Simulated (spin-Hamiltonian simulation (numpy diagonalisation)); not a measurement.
# Two EPR spectra of Cd⁺

Both are simulated powder spectra of Cd⁺ (an ion with a single 5s electron) at 9.5 GHz, from spin Hamiltonians that differ in one respect. Spectrum 1 has spin S = 1/2; g = 1.9970, 1.9952 and 1.9984 along x, y and z; A(¹¹³Cd) = −11320 MHz (enriched in ¹¹³Cd); two neighbouring Ga atoms with an isotropic coupling of 102 MHz and a dipolar one of 2.30 MHz to ⁶⁹Ga.

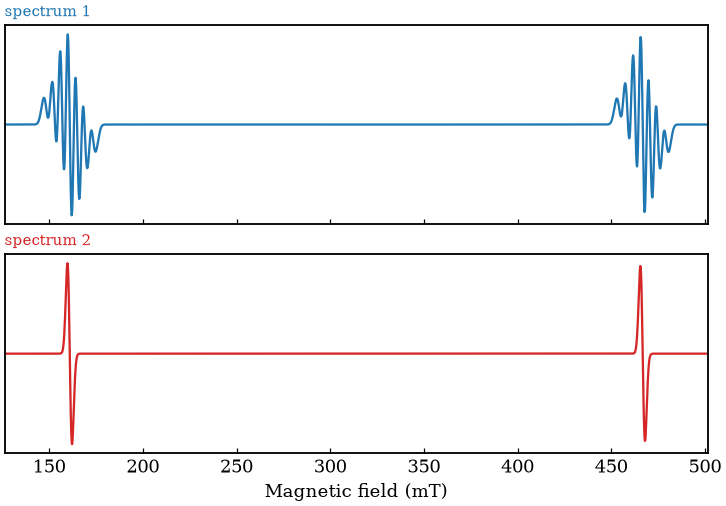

**What was changed for spectrum 2?**

The neighbouring atoms with a nuclear spin changed: two Ga (102 MHz to ⁶⁹Ga) in the first, none in the second. In spectrum 1: the two neighbouring Ga atoms divide every line further, ⁶⁹Ga by steps of 3.6 mT on average over all directions and ⁷¹Ga by a 27 % larger one. Spectrum 2 has no neighbouring nuclei that would split or broaden its lines. The line width is 2.5 mT in the first spectrum and 2.4 mT in the second.
